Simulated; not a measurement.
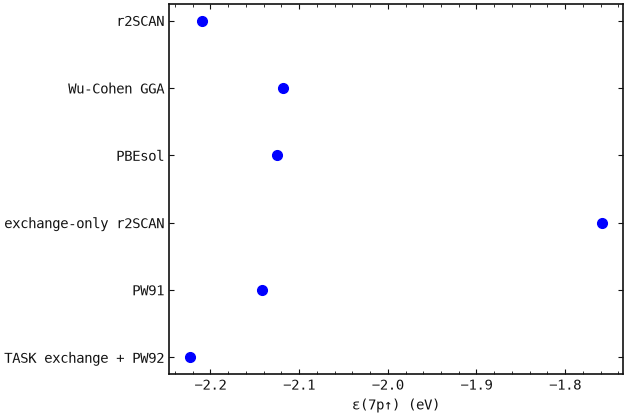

System: the neutral lawrencium atom, configuration [Rn] 5f14 7s2 7p1 (high spin). All runs are scalar-relativistic, spin-polarised and spherical, computed with the in-house radial solver. The plot shows the eigenvalue (eV) of the 7p up orbital by 6 methods.

### Rank the methods.

The deepest is TASK exchange + PW92 (−2.22) and the shallowest exchange-only r2SCAN (−1.76), a spread of 0.465 eV. In order (eV): TASK exchange + PW92 (−2.22), r2SCAN (−2.21), PW91 (−2.14), PBEsol (−2.12), Wu-Cohen GGA (−2.12), exchange-only r2SCAN (−1.76).

Cost: 6 timed runs behind this needed 0.44 to 0.49 s of wall time each (median 0.48 s), on one thread (processor not recorded).
